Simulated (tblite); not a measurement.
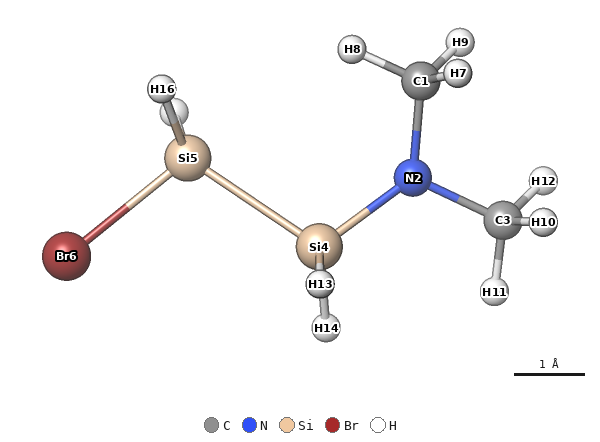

Figure 1. The structure as given in the input (ball-and-stick view, seen on its broad side; atoms are numbered from 1 in the order of the input).

## Run report: C₂H₁₀BrNSi₂, molecular dynamics (part 1 of 2)

- system: C₂H₁₀BrNSi₂, SMILES CN(C)[SiH2][SiH2]Br
- method: GFN2-xTB Langevin dynamics, gas phase (tblite 0.8.0)

Input
```
{"job": {"kind": "md", "xc": "GFN2-xTB", "basis": "xTB", "temperature": 400, "steps": 2000, "every": 50}, "charge": 0, "multiplicity": 1}
C     -0.923046     1.257465     0.485656
N     -0.715939    -0.155531     0.295889
C     -1.932745    -0.902143     0.482279
Si     0.507804    -0.792978    -0.727780
Si     2.412708     0.408088    -0.274562
Br     4.100667    -0.708792    -1.213242
H     -1.641595     1.663691    -0.237355
H      0.015271     1.798464     0.377890
H     -1.316004     1.440586     1.490271
H     -2.691220    -0.636044    -0.263482
H     -1.726769    -1.965226     0.398369
H     -2.344093    -0.699336     1.474679
H      0.209294    -0.781562    -2.177592
H      0.612870    -2.202908    -0.335613
H      2.871323     0.555977     1.106093
H      2.553877     1.729193    -0.892912
```

The first line tells a small driver script what to run in tblite; the rest is the geometry in Å.

Command:
```bash
OMP_NUM_THREADS=1 python <driver script> task.json out
```

Log
```
t/fs     T/K      E/eV
    0.0   325.3   -541.80331
   25.0   204.5   -541.43412
   50.0   262.5   -541.50002
   75.0   299.8   -541.38915
  100.0   174.8   -541.12385
  125.0   356.4   -541.31335
  150.0   281.3   -541.32519
  175.0   198.2   -541.25843
  200.0   291.9   -541.23598
  225.0   290.6   -541.36340
  250.0   336.7   -541.21752
  275.0   308.8   -540.96604
  300.0   475.4   -541.06001
  325.0   473.4   -541.02812
  350.0   411.6   -540.99526
  375.0   326.0   -540.90148
  400.0   340.8   -541.18469
  425.0   372.1   -541.15112
  450.0   363.6   -541.09254
  475.0   416.8   -540.86423
  500.0   476.1   -540.94267
  525.0   539.2   -541.04755
  550.0   541.7   -540.88918
  575.0   478.6   -540.78731
  600.0   401.2   -540.84184
  625.0   460.2   -540.91973
  650.0   491.9   -541.00861
  675.0   386.9   -541.10228
  700.0   363.1   -541.18304
  725.0   347.8   -541.15061
  750.0   338.0   -541.24239
  775.0   306.7   -541.30348
  800.0   382.0   -541.29141
  825.0   400.2   -541.18173
  850.0   425.1   -541.25781
  875.0   354.7   -541.09574
  900.0   338.6   -541.02039
  925.0   470.9   -541.00305
  950.0   468.1   -541.01152
  975.0   389.5   -540.90763
 1000.0   463.4   -541.05202
```

Trajectory as extended XYZ (Å, eV, eV/Å), 29 of the 41 frames kept, from step=0 to step=40
```
16
Properties=species:S:1:pos:R:3:forces:R:3 step=0 time_fs=0.0 energy=-541.80331 temperature=325.3
C    -0.9230    1.2575    0.4857    0.0010   0.0004   0.0011
N    -0.7159   -0.1555    0.2959   -0.0006  -0.0034  -0.0046
C    -1.9327   -0.9021    0.4823   -0.0027  -0.0031  -0.0005
Si    0.5078   -0.7930   -0.7278   -0.0003  -0.0022   0.0027
Si    2.4127    0.4081   -0.2746    0.0041   0.0005  -0.0069
Br    4.1007   -0.7088   -1.2132    0.0027   0.0059   0.0033
H    -1.6416    1.6637   -0.2374    0.0024   0.0002   0.0016
H     0.0153    1.7985    0.3779   -0.0057   0.0053   0.0035
H    -1.3160    1.4406    1.4903    0.0006   0.0025  -0.0026
H    -2.6912   -0.6360   -0.2635    0.0000   0.0017   0.0012
H    -1.7268   -1.9652    0.3984    0.0012   0.0035   0.0030
H    -2.3441   -0.6993    1.4747   -0.0003  -0.0013  -0.0023
H     0.2093   -0.7816   -2.1776   -0.0040  -0.0005   0.0003
H     0.6129   -2.2029   -0.3356    0.0042   0.0028   0.0011
H     2.8713    0.5560    1.1061   -0.0032  -0.0051  -0.0057
H     2.5539    1.7292   -0.8929    0.0006  -0.0074   0.0049
16
Properties=species:S:1:pos:R:3:forces:R:3 step=1 time_fs=25.0 energy=-541.43412 temperature=204.5
C    -0.9551    1.2317    0.4063   -0.3251  -0.3728  -2.6019
N    -0.7774   -0.1992    0.3304   -0.2987   0.2517  -0.2262
C    -2.0468   -0.8720    0.5021    0.8820  -1.9932  -1.1904
Si    0.4721   -0.8405   -0.6783   -0.1714   0.0815   0.1718
Si    2.4240    0.3475   -0.2425   -0.3709  -0.2256  -0.5201
Br    4.1145   -0.7233   -1.2604   -0.1510   0.0860   0.0701
H    -1.7794    1.6096   -0.3163    1.3872  -0.3980   0.5756
H    -0.0056    1.7385    0.2833   -0.1140   0.2111  -0.3372
H    -1.3106    1.4069    1.3412   -1.0642   0.9263   2.8808
H    -2.7286   -0.7626   -0.3541    0.1889   0.2624  -0.0916
H    -1.7955   -1.9716    0.5276   -0.4195   0.9302   0.2199
H    -2.6114   -0.6092    1.3678    0.0863   0.3750   0.7899
H     0.0810   -0.7588   -2.1054    0.1839  -0.1066   0.0121
H     0.5877   -2.2327   -0.2489   -0.0165  -0.1120  -0.0631
H     2.9834    0.6086    1.0587    0.0916  -0.0393   0.4180
H     2.4113    1.6482   -0.9052    0.1115   0.1235  -0.1075
16
Properties=species:S:1:pos:R:3:forces:R:3 step=3 time_fs=75.0 energy=-541.38915 temperature=299.8
C    -1.1601    1.3077    0.4258    0.2569  -0.3449   0.4212
N    -0.9390   -0.1416    0.3204   -0.6858   0.3199   0.3800
C    -2.1826   -0.8717    0.5270    0.1244   1.8245   0.7896
Si    0.3243   -0.9928   -0.4752   -0.1113  -0.2804  -0.1816
Si    2.2736    0.2434   -0.2493    0.0509  -0.0863  -0.3716
Br    4.0859   -0.7385   -1.1854   -0.3332   0.0669  -0.1261
H    -1.8374    1.6262   -0.4022    0.4628   0.0920   0.6392
H    -0.1540    1.7678    0.3390   -0.8082   0.0685  -0.0184
H    -1.6237    1.6332    1.4485    0.7127  -0.7689  -1.6379
H    -2.8894   -0.7545   -0.2623   -0.5190   0.4685  -0.9995
H    -2.0710   -1.9131    0.6166    0.5670  -1.0876   0.5534
H    -2.6345   -0.3883    1.4140   -0.0302  -0.7079  -0.0709
H    -0.0837   -1.2759   -1.9140    0.3335  -0.0086   0.5636
H     0.4034   -2.2810    0.3173    0.0061   0.5083  -0.4826
H     2.8449    0.2310    1.0835   -0.0937   0.2850   0.3215
H     2.3122    1.6009   -0.8534    0.0673  -0.3489   0.2201
16
Properties=species:S:1:pos:R:3:forces:R:3 step=4 time_fs=100.0 energy=-541.12385 temperature=174.8
C    -1.1855    1.3149    0.3972   -0.6592  -0.3147   1.4532
N    -0.9719   -0.1144    0.2724   -1.4658   0.2616   1.1970
C    -2.1985   -0.8260    0.4987   -1.5105   0.4962  -0.4760
Si    0.2664   -1.0379   -0.3775    1.7291   0.1898   0.1713
Si    2.1876    0.2419   -0.1651    0.4624   0.4974  -0.6766
Br    4.0345   -0.7579   -1.1245   -0.7173   0.2297   0.4459
H    -1.7680    1.6028   -0.4499   -0.7561   0.6617  -0.3740
H    -0.2316    1.7639    0.3217    0.9054   0.7554   0.1218
H    -1.7212    1.7104    1.4166    1.1353  -1.3115  -2.1280
H    -2.9815   -0.4853   -0.2218    0.2415   0.2680   0.3386
H    -2.2246   -1.8879    0.3205    0.8446  -0.3886   0.1852
H    -2.5892   -0.6345    1.5054    0.1347  -0.0083  -0.0600
H     0.1026   -1.7360   -1.6163   -0.2775  -0.1173  -0.8955
H     0.4790   -2.1256    0.5526   -0.0114  -0.5039   0.4532
H     2.5182    0.4795    1.2345    0.2381  -0.1393   0.1071
H     2.4294    1.6059   -0.7593   -0.2933  -0.5762   0.1367
16
Properties=species:S:1:pos:R:3:forces:R:3 step=6 time_fs=150.0 energy=-541.32519 temperature=281.3
C    -1.0512    1.2242    0.1501    1.2377   0.9069   1.3473
N    -1.0948   -0.1887    0.1319   -0.6788  -1.1096   0.3916
C    -2.3315   -0.7532    0.7006    0.8012  -0.1304  -1.0561
Si    0.2567   -1.2015   -0.1150    0.5328  -0.9004  -0.8288
Si    2.1707    0.0717   -0.0356   -0.1475   0.2903  -1.0298
Br    3.9836   -0.7506   -1.0563   -0.0327  -0.3053   0.1876
H    -1.8667    1.6894   -0.3841   -0.0510   0.0401  -0.5451
H    -0.0335    1.5953   -0.1748   -1.3642  -0.2287   0.0779
H    -1.1754    1.5288    1.2115    0.0962   0.3763  -0.2125
H    -3.1640   -0.1482    0.3355   -0.0421  -0.1144   0.3515
H    -2.4070   -1.7502    0.2731   -0.2639  -0.1039  -0.0129
H    -2.3293   -0.8848    1.7842    0.0483   0.4870  -0.0038
H     0.1596   -1.6742   -1.5718   -0.0324  -0.0061   0.7713
H     0.3989   -2.4132    0.7989   -0.2610   0.6854  -0.4183
H     2.6271    0.5541    1.2192    0.4232   0.1373   0.8784
H     2.1985    1.3023   -0.8555   -0.2658  -0.0246   0.1018
16
Properties=species:S:1:pos:R:3:forces:R:3 step=7 time_fs=175.0 energy=-541.25843 temperature=198.2
C    -0.9709    1.2056    0.1087   -1.1940   0.8362  -0.1659
N    -1.0439   -0.2040    0.1647   -1.6511  -1.1128   0.3437
C    -2.3115   -0.7114    0.7792    0.8107   0.9845   0.1421
Si    0.2670   -1.3175   -0.0539    0.0994   1.7701  -0.2398
Si    2.1612    0.0622   -0.0460    0.1233  -0.2948   0.1813
Br    3.9814   -0.7979   -1.0692   -0.3005   0.0394   0.0557
H    -1.8583    1.7355   -0.3409    0.4426  -0.8780  -0.0846
H    -0.1171    1.4639   -0.4569    0.6704   0.6070  -0.4754
H    -0.9267    1.6426    1.0899    0.3453   0.2911   0.8308
H    -3.2208   -0.0914    0.4985    1.1607  -0.9443  -0.1561
H    -2.3465   -1.7616    0.5245   -0.6019   0.0388  -0.1455
H    -2.2470   -0.6415    1.8864    0.0541   0.0240  -0.4033
H     0.0669   -2.1519   -1.2004   -0.1080  -0.3987  -0.6570
H     0.2465   -2.1100    1.1087    0.1198  -0.9477   1.1248
H     2.7920    0.3380    1.2860   -0.3636   0.0735  -0.5624
H     1.9133    1.2733   -0.8532    0.3926  -0.0884   0.2115
16
Properties=species:S:1:pos:R:3:forces:R:3 step=9 time_fs=225.0 energy=-541.36340 temperature=290.6
C    -1.0226    1.0277   -0.0073   -0.2648  -0.9062  -1.6319
N    -0.9890   -0.3942    0.4258   -0.0238   2.0997  -0.5839
C    -2.2591   -0.8357    0.9352    0.9227  -0.7469   1.0286
Si    0.3181   -1.3566   -0.0928   -0.0368  -0.5171   0.3227
Si    2.1313    0.0941   -0.0070    0.1659  -0.4995  -0.5077
Br    3.9595   -0.8333   -1.0169   -0.4807   0.2101   0.1007
H    -1.9401    1.2436   -0.5795   -0.0616  -0.4030  -0.0185
H    -0.2111    1.3173   -0.7307   -0.6672  -0.4766   1.0083
H    -1.0755    1.7135    0.7947    0.3766   0.5393   1.1513
H    -3.0836   -0.5378    0.3033   -0.1857  -0.4730  -0.3915
H    -2.1511   -1.9250    1.1617   -0.5335   0.7742  -0.6410
H    -2.4422   -0.3789    1.9118   -0.0157   0.2620   0.1476
H     0.0867   -1.9248   -1.4264    0.1387  -0.0798  -0.2317
H     0.2214   -2.4978    0.8546    0.2819   0.2118  -0.1812
H     2.7821    0.4431    1.2297    0.0302   0.1436   0.4249
H     1.8819    1.3489   -0.7411    0.3539  -0.1386   0.0032
16
Properties=species:S:1:pos:R:3:forces:R:3 step=10 time_fs=250.0 energy=-541.21752 temperature=336.7
C    -1.1148    1.0401   -0.0056    1.1796  -0.3121   0.8130
N    -1.0387   -0.3722    0.4907    2.1952   3.2689  -1.1680
C    -2.1893   -0.8960    1.0190   -1.7342  -0.5226   0.9820
Si    0.2064   -1.3014   -0.1602    2.0248  -0.0804  -0.7507
Si    2.1245    0.0504    0.0551   -0.6629   0.2432  -0.3696
Br    3.8813   -0.8374   -0.9716    0.0629  -0.0990  -0.0619
H    -1.9821    1.1369   -0.6025   -0.8509   0.1670  -0.8413
H    -0.1974    1.3675   -0.5928   -1.2600  -0.6533   0.7006
H    -1.2188    1.7576    0.8314    0.0761  -0.4687  -0.1105
H    -2.9383   -0.9992    0.2200   -0.5170   0.0767   0.4358
H    -1.8996   -1.8875    1.3379   -0.4237  -0.4002   0.3705
H    -2.5872   -0.3227    1.9171    0.2950  -0.4624  -1.0729
H     0.1937   -1.8628   -1.5677   -0.3158   0.0943   0.6267
H     0.5476   -2.2813    0.8549   -0.3326  -0.5569   0.0842
H     2.6069    0.1797    1.4187    0.1361   0.1036   0.1189
H     2.1045    1.4115   -0.5619    0.1275  -0.3982   0.2432
16
Properties=species:S:1:pos:R:3:forces:R:3 step=11 time_fs=275.0 energy=-540.96604 temperature=308.8
C    -1.3504    1.0776    0.1083   -0.3726  -0.9903   1.6197
N    -1.0116   -0.3142    0.5347    2.5255   2.2392  -0.9383
C    -2.1100   -0.9277    1.1100   -1.9793   0.2152   0.4344
Si    0.2949   -1.2686   -0.1955   -3.3068  -1.0686   0.2513
Si    2.0997   -0.0140    0.1423    1.4764   0.6622   1.4817
Br    3.8066   -0.8590   -0.9589    0.4693  -0.4386  -0.4468
H    -2.3211    1.0183   -0.3613   -0.3607   0.1926  -0.2459
H    -0.6628    1.4892   -0.5689    1.0121   0.2557  -0.8913
H    -1.4268    1.8091    0.9678    0.0579  -0.9626  -0.4675
H    -2.7547   -1.2764    0.2983   -0.9326   0.3005   0.0981
H    -1.8142   -1.8280    1.5685    0.4205  -0.9160   1.0555
H    -2.6626   -0.2483    1.8595    0.7025  -0.9760  -1.1114
H    -0.1605   -1.7365   -1.5716    0.5279   0.3783   0.2803
H    -0.0147   -2.6275    0.5171    0.7401   0.9822  -0.2785
H     2.6775   -0.1658    1.5718   -0.5115   0.1217  -0.8310
H     2.4172    1.3908   -0.1587   -0.4686   0.0047  -0.0103
16
Properties=species:S:1:pos:R:3:forces:R:3 step=13 time_fs=325.0 energy=-541.02812 temperature=473.4
C    -1.6929    1.0935    0.2910    1.3529  -0.2734  -0.0294
N    -1.2076   -0.2470    0.6090   -0.7966  -1.4207  -0.0858
C    -2.2363   -1.1539    1.3229    2.5049   1.0774  -2.0844
Si    0.1606   -0.9864   -0.2154   -1.6827   0.6725  -0.3037
Si    2.1186   -0.0280    0.4636    1.4603   0.1853  -0.5882
Br    3.6408   -1.0497   -1.0253   -0.5291   0.3399   0.5802
H    -2.5089    1.1921   -0.4628    0.5325  -0.3588   0.5642
H    -0.7932    1.6776   -0.0548   -0.9473  -0.4550   0.0997
H    -1.9647    1.4902    1.2558   -0.5891   0.6280   0.1368
H    -2.9903   -1.4748    0.6550   -1.0656   0.1359  -0.9615
H    -1.7165   -2.0856    1.5276    0.0420   0.4487   0.9671
H    -2.6476   -0.5327    2.0707   -0.2259  -0.0646   1.1781
H    -0.0939   -0.8591   -1.7246    0.3593  -0.1854   0.7739
H     0.0195   -2.3420    0.2679    0.2147  -0.4542  -0.0914
H     2.9674   -0.1145    1.6947   -0.5493  -0.0423  -0.3866
H     2.3110    1.3614   -0.0292   -0.0809  -0.2333   0.2312
16
Properties=species:S:1:pos:R:3:forces:R:3 step=14 time_fs=350.0 energy=-540.99526 temperature=411.6
C    -1.7967    1.0553    0.4633    1.1917  -0.2668  -0.8930
N    -1.3101   -0.2743    0.7070   -2.0974  -0.2907   0.3812
C    -2.3627   -1.1089    1.2959   -0.7426   2.9647  -0.7601
Si    0.0116   -0.8189   -0.1553    2.2640  -1.7980   0.2938
Si    2.2100   -0.1076    0.4931   -0.5235  -0.0650   1.1703
Br    3.5221   -1.1172   -0.9900    0.0700   0.0478   0.0126
H    -2.4141    1.1346   -0.4438   -0.2912  -0.0771   0.5069
H    -0.9247    1.6674    0.2790    0.2301   0.4797  -0.0446
H    -2.2381    1.3626    1.3717   -0.9788   0.7505   0.6234
H    -3.3308   -1.2124    0.7639    0.5407   0.4903  -0.4929
H    -2.0068   -2.0448    1.3867    1.2344  -3.0024   0.8540
H    -2.6139   -0.5836    2.2059   -0.1117  -0.4048   0.7590
H    -0.0149   -0.4412   -1.5032   -0.1948   0.6872  -1.7220
H     0.0266   -2.3274   -0.3483   -0.1477   0.6385   0.4821
H     2.8324   -0.4834    1.8599   -0.4538   0.1709  -1.0562
H     2.5044    1.3393    0.3757    0.0108  -0.3249  -0.1145
16
Properties=species:S:1:pos:R:3:forces:R:3 step=16 time_fs=400.0 energy=-541.18469 temperature=340.8
C    -1.8665    1.0964    0.7940    0.5607   0.5264   0.1294
N    -1.3632   -0.2189    0.9666   -0.2513  -1.0129   0.5609
C    -2.4534   -1.1608    1.2317    1.5873  -1.2609   0.3750
Si   -0.0405   -0.6631   -0.0189   -0.2756  -1.9232   0.5462
Si    2.0919   -0.2999    0.6322    0.4167  -0.9092   0.7319
Br    3.3709   -1.2454   -0.9755   -0.2758   0.3226   0.3907
H    -2.3614    1.1739   -0.1564   -1.0552   0.0734  -0.4461
H    -1.0061    1.7681    0.6300   -0.3661   0.1421   0.9086
H    -2.5360    1.3026    1.6476    0.4469   0.5737  -0.5086
H    -3.2718   -0.9275    0.5912   -0.7217  -0.0570  -0.4660
H    -2.0645   -2.2138    1.0159   -0.7308   1.3513   0.3178
H    -2.7845   -1.1382    2.2892    0.2593   0.2036  -0.4653
H    -0.2387   -0.3504   -1.3792   -0.1476   0.5544  -1.4302
H    -0.2441   -2.1680   -0.0572    0.3048   0.5337   0.0531
H     2.4911   -1.0958    1.8535   -0.0971   0.4185  -0.6404
H     2.5517    1.0455    0.8208    0.3455   0.4633  -0.0572
16
Properties=species:S:1:pos:R:3:forces:R:3 step=17 time_fs=425.0 energy=-541.15112 temperature=372.1
C    -1.9427    1.2110    0.9281    0.9585  -1.3123   1.2162
N    -1.3887   -0.1442    0.9871    0.7052  -0.4314  -0.0518
C    -2.4363   -1.1327    1.1428    0.0185   0.6892   1.5745
Si   -0.0910   -0.7335    0.0054    0.5508   0.4393  -1.0229
Si    2.1012   -0.3812    0.7108    0.6384   0.2804   0.2483
Br    3.2989   -1.3192   -1.0063   -0.3328   0.2304   0.5441
H    -2.5715    1.3935    0.0956   -0.7788  -0.0725  -0.9308
H    -1.1072    1.8891    0.8591    0.0879   0.3618   0.3674
H    -2.5224    1.2722    1.8611    0.2028   0.6577  -0.2527
H    -3.1027   -0.8548    0.3809   -1.4007  -0.7571  -1.2022
H    -2.0685   -2.1514    1.1624   -0.0649   0.1210  -0.4280
H    -2.9878   -0.9870    2.0987    0.3745   0.0763  -0.1830
H    -0.2182   -0.1217   -1.3948    0.0672  -0.3193   0.6037
H    -0.0823   -2.2140   -0.2308   -0.3245   0.4516   0.1899
H     2.6016   -1.1163    1.9277   -0.1982   0.2678  -0.6161
H     2.8121    0.9568    0.7796   -0.5041  -0.6829  -0.0566
16
Properties=species:S:1:pos:R:3:forces:R:3 step=19 time_fs=475.0 energy=-540.86423 temperature=416.8
C    -1.5733    1.1036    1.1366   -0.4156   0.6838   1.9125
N    -1.4632   -0.3058    0.8667    1.9418   1.8034  -1.0759
C    -2.6355   -0.9794    1.2295    0.7293  -1.1284   2.3473
Si   -0.1216   -0.7038   -0.1752    0.5037  -0.5491   0.1882
Si    2.1026   -0.5156    0.6247   -0.7625   0.0923   0.4246
Br    3.2473   -1.4519   -1.0021    0.3097  -0.2787  -0.4910
H    -2.5378    1.4809    0.7449    0.7817   0.2938  -0.4623
H    -0.6705    1.7200    0.9825   -0.6415  -0.3927  -0.8251
H    -1.7150    1.2478    2.2500    0.0079  -0.3525  -0.4245
H    -3.5400   -0.6887    0.7241   -0.1607  -0.4937  -0.8332
H    -2.2272   -1.9946    1.2773   -1.4587  -0.4313  -0.6046
H    -2.8748   -0.7573    2.3175    0.2652   0.0297  -0.6114
H     0.0182    0.1312   -1.3819   -0.3946   0.1201  -0.0360
H    -0.0198   -2.1047   -0.6970   -0.6144   0.3248   0.3181
H     2.6615   -1.2435    1.7635   -0.1155   0.0452   0.0767
H     2.7128    0.8031    0.6247    0.0242   0.2334   0.0967
16
Properties=species:S:1:pos:R:3:forces:R:3 step=20 time_fs=500.0 energy=-540.94267 temperature=476.1
C    -1.3484    1.1169    1.2597   -0.4961   0.5616   1.8350
N    -1.3790   -0.2585    0.8433    0.0796   0.4540   0.0086
C    -2.6429   -0.9043    1.2512    0.9700  -0.1215  -1.5323
Si   -0.1643   -0.7666   -0.3121   -1.0885   0.9509   0.7583
Si    2.0108   -0.5372    0.5954   -0.7659  -0.7980   0.1464
Br    3.2755   -1.5158   -1.0030    0.1049   0.3067   0.1797
H    -2.3713    1.5347    1.1695    0.5351   0.2589  -0.6828
H    -0.5572    1.7943    0.8585   -0.8095  -0.8763  -0.1414
H    -1.2340    1.1627    2.3848    0.3258  -0.1174  -0.5604
H    -3.5110   -0.4677    0.6396    1.0289  -0.9293   0.4995
H    -2.4102   -1.9966    1.0770   -1.0384   1.1544   0.2486
H    -2.8789   -0.6841    2.2864    0.2397  -0.2103   0.2085
H    -0.3059    0.2859   -1.3488    0.1606  -0.3016  -0.2576
H    -0.8862   -1.9967   -0.6335    0.5436  -0.2710  -0.3089
H     2.0597   -1.5933    1.6195    0.2177   0.0641   0.0668
H     2.6419    0.6192    1.2595   -0.0074  -0.1253  -0.4679
```

The tblite run behind this (16 atoms in its input) needed 14 s on one thread of Intel Xeon 6975P-C, with a peak memory of 0.19 GiB. The host was shared with other jobs, which can slow a run.
